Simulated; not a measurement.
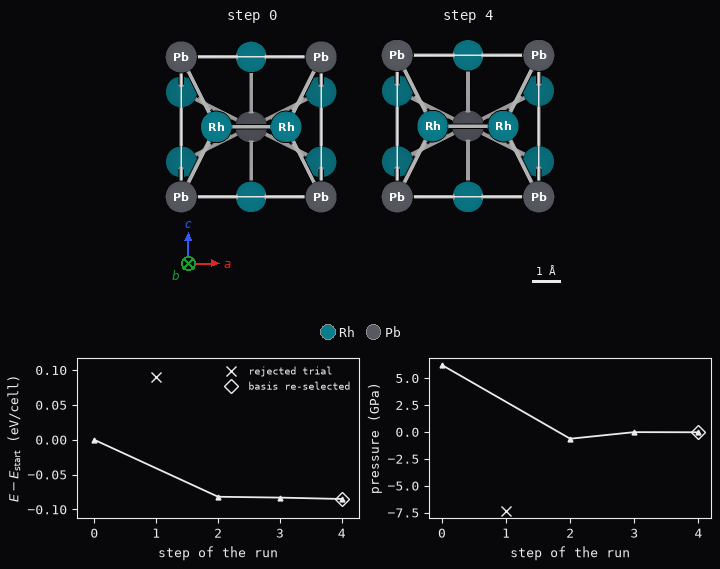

First and last geometry of a relaxation of a crystal of Rh$_{3}$Pb (built on the A15_223 type) (coarse preliminary run), with the history of the run. Style: ball-and-stick. Shown: the cell of the calculation, along the b axis.

Case: A15 type (Pm-3n, No. 223).

Level of theory: DFT PBE, scalar-relativistic, plane waves, PAW.

The input:
```yaml
crystal:
  lattice:
    - [5.0621804062, 0.0, 0.0]
    - [0.0, 5.0621804062, 0.0]
    - [0.0, 0.0, 5.0621804062]
  atoms:
    - { symbol: Rh, position: [0.0, 0.5, 0.25] }
    - { symbol: Rh, position: [0.0, 0.5, 0.75] }
    - { symbol: Rh, position: [0.25, 0.0, 0.5] }
    - { symbol: Rh, position: [0.75, 0.0, 0.5] }
    - { symbol: Rh, position: [0.5, 0.75, 0.0] }
    - { symbol: Rh, position: [0.5, 0.25, 0.0] }
    - { symbol: Pb, position: [0.0, 0.0, 0.0] }
    - { symbol: Pb, position: [0.5, 0.5, 0.5] }
basis:
  ecutwfc: 420
kpoints:
  mp_grid: { grid: [4, 4, 4] }
hamiltonian:
  xc: pbe
scf:
  occupations: { method: gaussian, width: 0.1 }
  lower_state_search: "off"
output:
  forces: true
  stress: true
  eigenvalues: true
relax:
  adjacent_minimum: "off"
  f_tol: 0.04
  max_steps: 70
  cell: { stress_tol: 0.4 }
```

Launched with:
```bash
dft run input.yaml --threads 1 --pin off --max-ram 2560MiB --backend cpu --events-out ev --progress --plain --runs-dir out
```

Question: Read the history and describe the run.

Answer: It converged. Over 2 accepted moves (4 points after the start) the energy falls by 84.9 meV per cell of the calculation. All forces vanish by symmetry, so only the cell relaxes. Pressure: 6.23 GPa at the start and −0.02 GPa at the end. The line search rejected the trial step at point 1 of the run. At 1 point the geometry stayed and the basis and grid were re-selected for the new cell (energy shift of 2.0 meV per cell of the calculation at most each time). No atom moves by more than 0.005 Å relative to the cell. Cell: a = b = c 5.062 → 5.121 Å (+1.2 %). Volume +3.5 %. Among the contacts that change: Rh1–Pb7 2.830 → 2.863 Å, Rh1–Rh2 2.531 → 2.560 Å. The space group stays Pm-3n (No. 223). The run took 69 s on 1 thread of Arm Neoverse N1, with other jobs on the host, peak memory 0.43 GiB.
